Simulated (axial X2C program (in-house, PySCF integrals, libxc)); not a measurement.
AtZr⁻: relativistic diatomic calculation

System: AtZr⁻, single determinant with Ω = 2. The distance is the PBE0 minimum at charge −1.
Method: expectation values, HF and Kohn-Sham, two-component X2C with atomic mean-field Coulomb and Gaunt terms, At dyall-acv3z, Zr dyall-acv3z (cores contracted) (axial X2C program (in-house, PySCF integrals, libxc)).

## Input file
```
{"zs": [85, 40], "q": -1, "bas": ["dyall-acv3z", "dyall-acv3z"], "r0": 3.01, "levels": ["PBE0", "HF", "TPSSh", "B3LYP", "PBE50"], "nst": 2}
```

The line is the task of a batch: nuclear charges, charge, bases, the levels to run, a first guess of the distance and further settings. This report covers the levels named above. The log is that of the reference distance.

The run was one of a batch that the task file lists, launched with:
```bash
python <driver script> task.json out
```

## The program's output
```
two-component X2C + atomic mean field  PBE0
basis functions 334  fitting functions 1667  grid points 5805
iter        total energy     max residual
   1     -26475.108450902     9.59e+01
   2     -26477.009664915     8.74e+01
   3     -26478.373127872     7.38e+01
   4     -26479.434242149     5.76e+01
   5     -26481.093232185     1.66e+01
   6     -26481.282564745     6.13e+00
   7     -26481.366283690     2.46e+00
   8     -26481.399163272     1.56e+00
   9     -26481.412269098     1.25e+00
  10     -26481.421070443     1.61e+00
  11     -26481.425643416     1.09e+00
  12     -26481.429445943     1.01e+00
  13     -26481.432051623     4.68e-01
  14     -26481.433406532     3.22e-01
  15     -26481.434103460     2.28e-01
  16     -26481.434488259     2.32e-01
  17     -26481.434688270     1.22e-01
  18     -26481.434813294     7.72e-02
  19     -26481.434881497     7.69e-02
  20     -26481.434938611     5.84e-02
  21     -26481.435022562     1.16e-01
  22     -26481.435092939     9.58e-02
  23     -26481.435158977     7.36e-02
  24     -26481.435205748     3.88e-02
  25     -26481.435238980     5.72e-02
  26     -26481.435267954     5.53e-02
  27     -26481.435289427     3.83e-02
  28     -26481.435300259     1.90e-02
  29     -26481.435305418     1.78e-02
  30     -26481.435308242     1.40e-02
  31     -26481.435309888     7.27e-03
  32     -26481.435310674     8.45e-03
  33     -26481.435311115     4.17e-03
  34     -26481.435311451     6.89e-03
  35     -26481.435311643     3.36e-03
  36     -26481.435311731     1.84e-03
  37     -26481.435311772     1.67e-03
  38     -26481.435311801     1.17e-03
  39     -26481.435311820     9.03e-04
  40     -26481.435311826     5.15e-04
  41     -26481.435311830     8.83e-04
  42     -26481.435311831     3.66e-04
  43     -26481.435311832     2.20e-04
  44     -26481.435311832     2.09e-04
  45     -26481.435311833     1.13e-04
  46     -26481.435311833     7.57e-05
  47     -26481.435311833     4.77e-05
  48     -26481.435311833     5.65e-05
  49     -26481.435311833     3.02e-05
  50     -26481.435311833     3.24e-05
  51     -26481.435311833     3.46e-05
  52     -26481.435311833     1.81e-05
  53     -26481.435311833     1.15e-05
  54     -26481.435311833     7.54e-06
converged
one-electron -37410.52753084  Coulomb 10880.22223715  exact exchange -131.97794414  xc functional -404.06976442  nuclear repulsion 609.48594754  atomic mean-field constant -24.56825712
```

## Expectation values by level of theory

```
                                             quantity    PBE0      HF   TPSSh   B3LYP  PBE50
effective field for an electron dipole moment (GV/cm)    7.96    15.3    6.90    4.94   8.42
           field gradient at the first nucleus (a.u.)    2.70    1.87    2.62    2.41   2.49
          field gradient at the second nucleus (a.u.)  −0.870  −0.706  −0.876  −0.724  −1.05
                           A∥/gI, first nucleus (MHz)     145     118     146     139    121
                          A∥/gI, second nucleus (MHz)     250     198     261     288    230
```

Each column comes from one determinant with 2 or more unpaired spinors, which can mix states, in a basis with contracted cores. The levels disagree widely: the effective field runs from 4.94 to 15.3 GV/cm. They may not all have settled in the same state, and these values aren't reliable properties of the molecule.

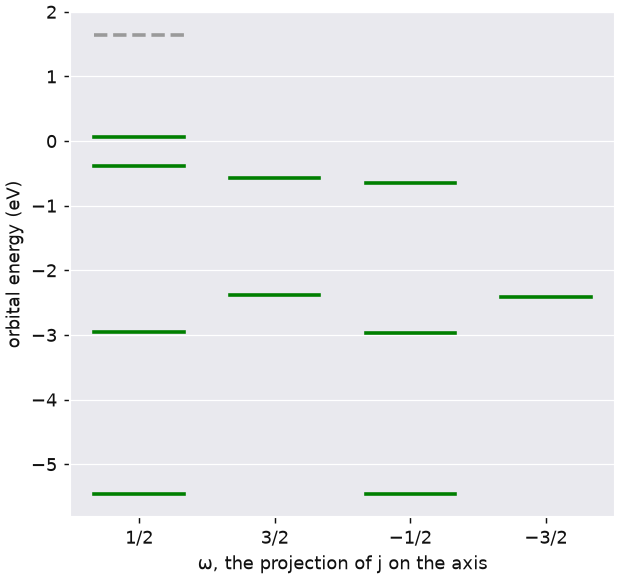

**Figure 1.** Orbital energies (PBE0) near the frontier at 2.95 Å, filled (solid) and empty (dashed). The highest filled spinor (1/2; 64 % Zr s, 19 % Zr p) lies at 0.07 eV, the lowest empty one (1/2; 96 % Zr p) at 1.65 eV. A filled level above zero is held only by the finite basis .

## Results in brief

- outcome: converged; the levels of theory disagree widely; a filled level lies above zero
- hardware: 1 thread of Arm Neoverse N1, 60 GiB of memory available, shared host
- wall time: 78 s
- peak memory: 0.86 GiB

## Notes

The highest filled level (PBE0, up to 0.07 eV) lies above zero. That is common for anions, where the functional's self-interaction leaves the outer electrons unbound; only the finite basis holds them, so such levels depend on it.
